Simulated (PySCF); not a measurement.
C$_{8}$H$_{7}$ClSi

```json
{"atom": "Cl", "x (Å)": "-0.0617", "y (Å)": "6.4602", "z (Å)": "0.4567"}
{"atom": "C", "x (Å)": "0.2464", "y (Å)": "4.7595", "z (Å)": "0.6221"}
{"atom": "C", "x (Å)": "1.5705", "y (Å)": "4.3155", "z (Å)": "0.6244"}
{"atom": "C", "x (Å)": "1.8463", "y (Å)": "2.9582", "z (Å)": "0.7553"}
{"atom": "C", "x (Å)": "0.8038", "y (Å)": "2.0343", "z (Å)": "0.8844"}
{"atom": "C", "x (Å)": "-0.5142", "y (Å)": "2.4743", "z (Å)": "0.8822"}
{"atom": "C", "x (Å)": "-0.8103", "y (Å)": "3.8532", "z (Å)": "0.7497"}
{"atom": "C", "x (Å)": "-2.2441", "y (Å)": "4.1930", "z (Å)": "0.7607"}
{"atom": "C", "x (Å)": "-3.1252", "y (Å)": "3.1787", "z (Å)": "0.8928"}
{"atom": "Si", "x (Å)": "-2.1654", "y (Å)": "1.5793", "z (Å)": "1.0312"}
{"atom": "H", "x (Å)": "2.3757", "y (Å)": "5.0450", "z (Å)": "0.5224"}
{"atom": "H", "x (Å)": "2.8849", "y (Å)": "2.6198", "z (Å)": "0.7559"}
{"atom": "H", "x (Å)": "1.0355", "y (Å)": "0.9710", "z (Å)": "0.9865"}
{"atom": "H", "x (Å)": "-2.5363", "y (Å)": "5.2428", "z (Å)": "0.6621"}
{"atom": "H", "x (Å)": "-4.2026", "y (Å)": "3.3556", "z (Å)": "0.9092"}
{"atom": "H", "x (Å)": "-2.3389", "y (Å)": "0.8645", "z (Å)": "2.3328"}
{"atom": "H", "x (Å)": "-2.4194", "y (Å)": "0.6036", "z (Å)": "-0.0725"}
```

Geometry: PBE0-D3(BJ)/def2-SVP.

These are results of PySCF 2.14.0, B3LYP/def2-SVPD, SCF density, gas phase, not measurements.

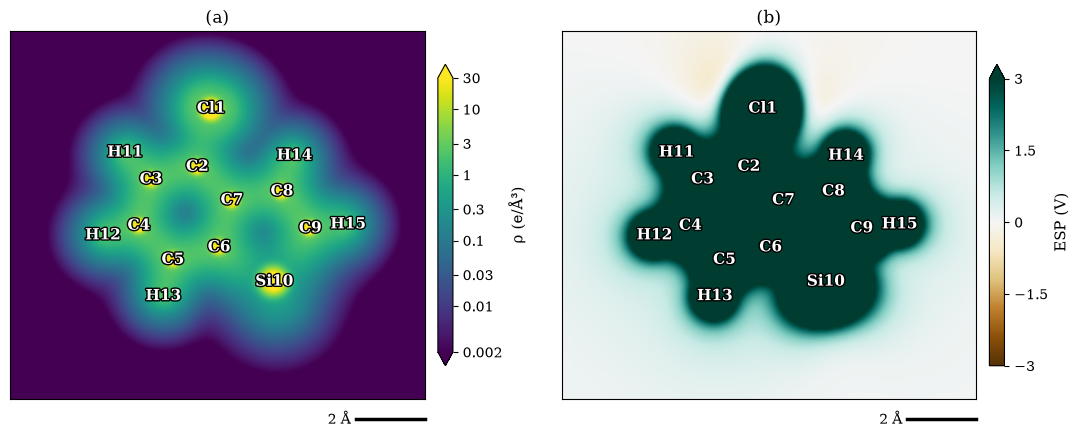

Figure 1. (a) total electron density; (b) electrostatic potential on the plane of atoms C2, C3 and H11.

**What does the map show?**

The section cuts through Cl, C, Si and H sites.
C–C (1.35 Å): the density is about 2.2 e/Å³ at the midpoint.
C–Cl (1.74 Å): the density is about 1.4 e/Å³ at the midpoint.
C–Si (1.87 Å): ρ at the midpoint is about 0.96 e/Å³.
C–H (1.09 Å): ρ at the midpoint is about 2 e/Å³.
C–C (1.39 Å): ρ at the midpoint is about 2.1 e/Å³.
In this plane, outside the dense part of the molecule, the potential is most negative (−0.4 V) near Cl1.

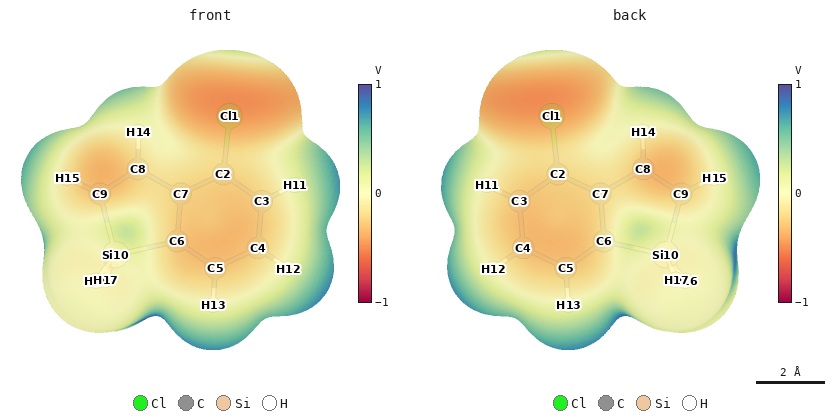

Figure 2. The molecular electrostatic potential painted on the density surface at 0.001 e/bohr³, seen from the front and from behind; the colour scale runs from red (negative) to blue (positive).

**Describe the electrostatic potential map.**

The most negative region (about −0.5 V, or −12 kcal/mol for a unit charge) lies over Cl1, the most positive (about +0.9 V, or +21 kcal/mol for a unit charge) over Si10. Cl1 shows a σ-hole: about +0.2 V at the tip opposite its bond, against about −0.3 V, or −7 kcal/mol for a unit charge on its flanks.

**What dipole moment does the calculation give?**

Its dipole moment is 1.20 D.

Cost: the TDDFT B3LYP/def2-SVPD run behind this (17 atoms in its input) took 15 min on one thread of Intel Xeon at 2.5 GHz, with a peak memory of 1.2 GiB. The host was shared with other jobs, which can slow a run.
